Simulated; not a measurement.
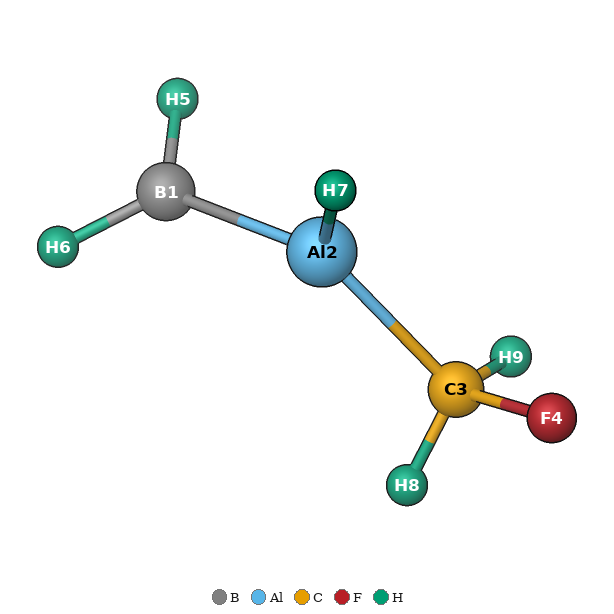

Numbered structure. The computed structure is the end point of a PBE0-D4/def2-TZVP optimisation. No frequency run is at hand to confirm it as a minimum.

List the bonds and their lengths.

```tsv
bond	length (Å)
B1–Al2	2.121
B1–H5	1.200
B1–H6	1.200
Al2–C3	1.991
Al2–H7	1.591
C3–F4	1.398
C3–H8	1.099
C3–H9	1.099
```

Timing: a run of the PBE0-D4/def2-TZVP calculation behind this (9 atoms in its input) took 20 s on 2 threads of Arm Neoverse V2. The host was shared, so the time is rough. The program was a development build.
